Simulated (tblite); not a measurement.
```xyz
20
charge 0, multiplicity 1
C    -2.5325    0.8928   -0.5799
C    -1.4272    0.1070    0.1204
C    -1.5074   -1.3732   -0.2438
C    -0.0551    0.6742   -0.2540
C     1.0599    0.1343    0.6046
O     0.9275   -0.3900    1.6780
O     2.2560    0.3204    0.0561
Si    3.6652   -0.1381    0.8099
H    -2.4181    0.8278   -1.6603
H    -2.5066    1.9417   -0.2929
H    -3.5071    0.4903   -0.3148
H    -1.5465    0.2048    1.2041
H    -2.4757   -1.7801    0.0373
H    -1.3745   -1.5114   -1.3155
H    -0.7370   -1.9329    0.2799
H    -0.0486    1.7609   -0.1238
H     0.1840    0.4712   -1.3001
H     3.7977    0.5961    2.0624
H     3.6509   -1.5801    1.0238
H     4.5899    0.2951   -0.2282
```

Describe the molecule in this file.

It has 20 atoms: 5 carbon, 12 hydrogen, 2 oxygen and 1 silicon (C5H12O2Si). SMILES: `CC(C)CC(=O)O[SiH3]`. It has no ring. Among its groups: Si–H bond, Si–O bond. This geometry has C1 symmetry. Coordination: 4 C tetrahedral; 1 C trigonal planar; 1 O bent; 1 Si tetrahedral.

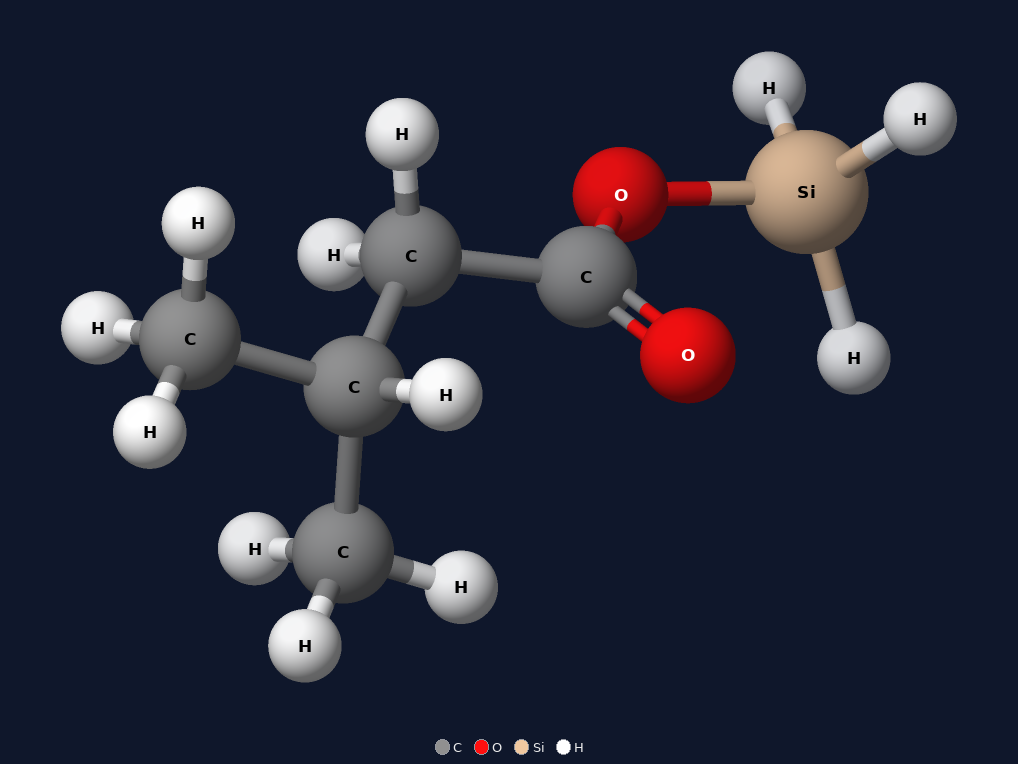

(Drawn from a calculation with tblite.)

Run time: the GFN2-xTB harmonic vibrations run behind this (20 atoms in its input) needed 2.5 s (wall time) on one thread of Intel Xeon at 2.5 GHz, with a peak memory of 0.18 GiB. The host was shared with other jobs, which can slow a run.
